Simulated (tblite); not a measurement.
## Run report: C₂H₃FOSi, frequency calculation

The run: frequency calculation of C₂H₃FOSi, SMILES O[SiH]1C=C1F. Method and program: GFN1-xTB, R-SCC (tblite 0.8.0).

The geometry was optimised with GFN1-xTB.

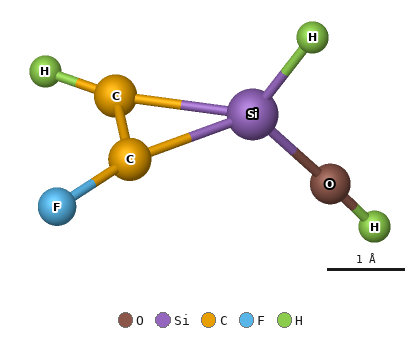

Figure 1. The input geometry (ball-and-stick view, seen at a tilt). Bond lengths as drawn: C–C 1.37 Å, C–F 1.34 Å, C–H 1.08 Å, C–Si 1.83 to 1.85 Å, H–O 0.95 Å, H–Si 1.43 Å and O–Si 1.59 Å.

**The input (run.py)**
```python
import json
import numpy as np
from tblite.interface import Calculator
from tblite.interface import symbols_to_numbers
from ase.data import atomic_masses

symbols = list(map(str, np.loadtxt("geom.xyz", skiprows=2, usecols=0, dtype=str, ndmin=1)))
numbers = np.array(symbols_to_numbers(symbols))
positions = np.loadtxt("geom.xyz", skiprows=2, usecols=(1, 2, 3), ndmin=2) / 0.529177210903

calc = Calculator("GFN1-xTB", numbers, positions, charge=0, uhf=0)
calc.set("verbosity", 0)
calc.set("accuracy", 0.01)
sp = calc.singlepoint()
h = 0.005  # bohr
n = positions.size
H, D = np.zeros((n, n)), np.zeros((n, 3))
for a in range(n):
    g, d = [], []
    for sign in (1, -1):
        x = positions.ravel().copy()
        x[a] += sign * h
        calc.update(x.reshape(-1, 3))
        y = calc.singlepoint()
        g.append(y.get('gradient').ravel())
        d.append(y.get('dipole'))
    H[a], D[a] = (g[0] - g[1]) / (2 * h), (d[0] - d[1]) / (2 * h)
mass = np.repeat(atomic_masses[numbers], 3)
H = (H + H.T) / 2 / np.sqrt(np.outer(mass, mass))
# project out translations and rotations
com = positions - atomic_masses[numbers] @ positions / atomic_masses[numbers].sum()
T = [np.tile(v, len(numbers)) for v in np.eye(3)] + [np.cross(com, v).ravel() for v in np.eye(3)]
U, sv, _ = np.linalg.svd((np.array(T) * np.sqrt(mass)).T)
Q = U[:, (sv > 1e-3 * sv.max()).sum():]
w, V = np.linalg.eigh(Q.T @ H @ Q)
freq = np.sign(w) * np.sqrt(np.abs(w)) * 5140.487
inten = (((Q @ V).T / np.sqrt(mass)) @ D) ** 2
inten = inten.sum(axis=1) * 974.88
print(f"E = {sp.get('energy'):.8f} Eh, max gradient {np.abs(sp.get('gradient')).max():.2e} Eh/bohr")
print("mode   frequency/cm^-1   IR/(km/mol)")
for i, (v, s) in enumerate(zip(freq, inten), 1):
    print(f"{i:4d} {v:14.2f} {s:14.3f}")
zpe = freq[freq > 0].sum() / 2 / 219474.63
print(f"imaginary modes: {(freq < -10).sum()}, zero-point energy {zpe:.6f} Eh = {zpe * 627.5095:.4f} kcal/mol")
out = {k: np.asarray(sp.get(k)).tolist() for k in ("energy", "gradient", "charges", "dipole", "orbital-energies", "orbital-occupations")}
out.update(symbols=symbols, positions=(positions * 0.529177210903).tolist(), frequencies=freq.tolist(), intensities=inten.tolist(), zpe=zpe)
json.dump(out, open("results.json", "w"))
```

**File geom.xyz**
```
8

O     -1.237446     1.319874     0.653730
Si     0.055129     0.387609     0.610815
C      0.135854    -1.263376    -0.217425
C      0.791580    -0.284089    -0.922676
F      1.426330    -0.421443    -2.092896
H     -2.017275     1.858604     0.652208
H      0.845168     0.715825     1.760233
H      0.000651    -2.312993    -0.443990
```

Hardware: 1 thread of Intel Xeon @ 2.50GHz (Skylake/Cascade Lake), 189 GiB of memory available, shared host.

Launch command:
```bash
python run.py
```

**Log**
```
E = -17.53992970 Eh, max gradient 8.97e-06 Eh/bohr
mode   frequency/cm^-1   IR/(km/mol)
   1         151.06          2.159
   2         237.02         42.102
   3         341.81         13.583
   4         364.83        187.153
   5         380.10         46.294
   6         465.08        267.722
   7         521.92        105.324
   8         600.22         49.821
   9         717.13         83.761
  10         786.13        135.971
  11         842.98         53.795
  12         973.94        265.339
  13        1051.61         60.051
  14        1199.29         75.584
  15        1523.00        217.305
  16        2298.83        175.430
  17        3095.80         25.858
  18        3806.39        125.640
imaginary modes: 0, zero-point energy 0.044099 Eh = 27.6724 kcal/mol
```

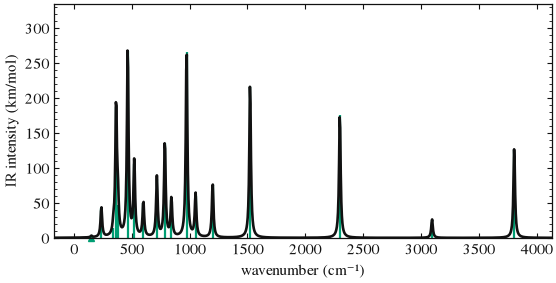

Figure 2. Harmonic infrared spectrum, unscaled: sticks (degenerate modes added up, dark ones marked on the axis) with a Lorentzian envelope of 16 cm⁻¹ full width, scaled to the tallest stick. 18 modes from 151 to 3806 cm⁻¹, none imaginary. The strongest line is at 465 cm⁻¹ (268 km/mol).

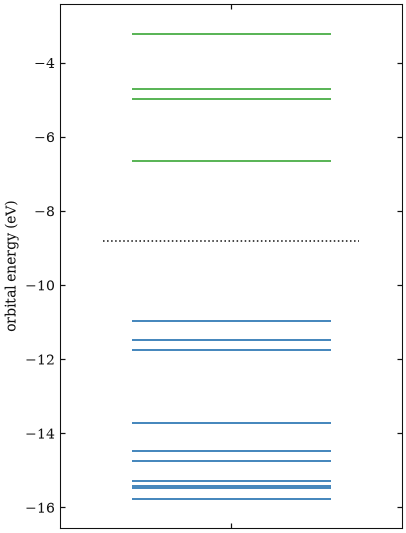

Figure 3. Orbital energies near the frontier; the dotted line parts filled from empty levels, and levels within 0.02 eV of each other stand side by side. Highest filled −10.97 eV, lowest empty −6.66 eV, 4.31 eV apart.

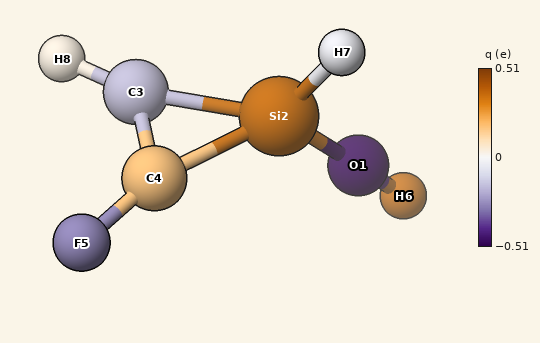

Figure 4. Mulliken charges, as the colour of each atom (ball-and-stick view, seen at a tilt; atoms are numbered from 1 in the order of the input). By element: O −0.48, Si +0.36, C −0.16 to +0.17, F −0.26 and H −0.03 to +0.37 e.

**Results in brief**

| quantity | value |
| --- | --- |
| outcome | converged |
| total energy | −17.539930 hartree |
| basis functions | 31 |
| largest force | 0.001 eV/Å |
| HOMO | −10.97 eV |
| LUMO | −6.66 eV |
| zero-point energy | 0.044099 hartree |
| dipole moment | 4.25 D |
| wavenumbers, lowest and highest | 151 and 3806 cm⁻¹ |
| wall time | 0.79 s |
| peak memory | 0.067 GiB |
